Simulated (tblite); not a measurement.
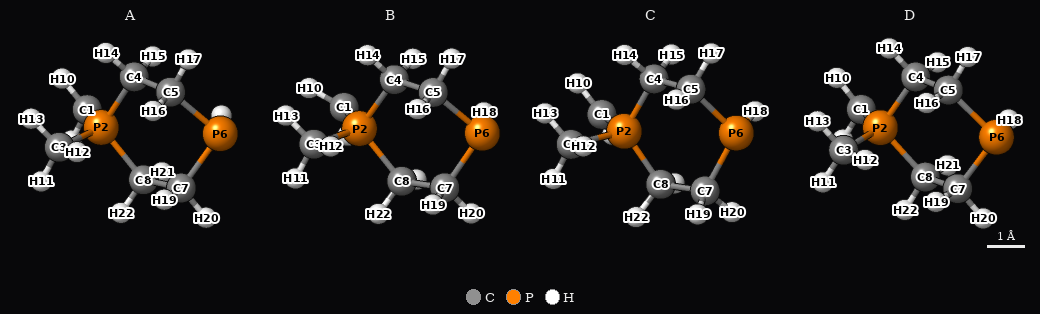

4 geometries from one relaxation of C6H14P2, in shuffled order. A ball-and-stick model, seen at a tilt.

Method: tblite, GFN2-xTB geometry optimisation, gas phase. 

**Put them in the order of the run, from the start to the converged end.**

C, B, A, D. They are steps 0, 19, 46, 112, at +43.0 kcal/mol, +6.37 kcal/mol, +1.12 kcal/mol relative to the last. The energy falls by 43.0 kcal/mol in 112 geometry steps. The largest move after the best rigid fit is that of an H atom, 0.82 Å. Largest moves by element: H 0.82 Å, C 0.42 Å, P 0.33 Å. Among the contacts that change: P–P 3.220 → 3.543 Å, H–P 1.466 → 1.402 Å, C–P 1.816 → 1.879 Å, C–P 1.644 → 1.702 Å. Bond angles that change, for instance: C–P–C 105.5° → 129.9°, C–P–C 117.5° → 104.7°, C–P–H 106.7° → 95.1°. Groups turn about C–C by about 30°, C–P by about 25°.

The GFN2-xTB geometry optimisation behind this (22 atoms in its input) took 1 s of wall time on one thread of Arm Neoverse V1, with a peak memory of 0.18 GiB. The host was shared with other jobs.
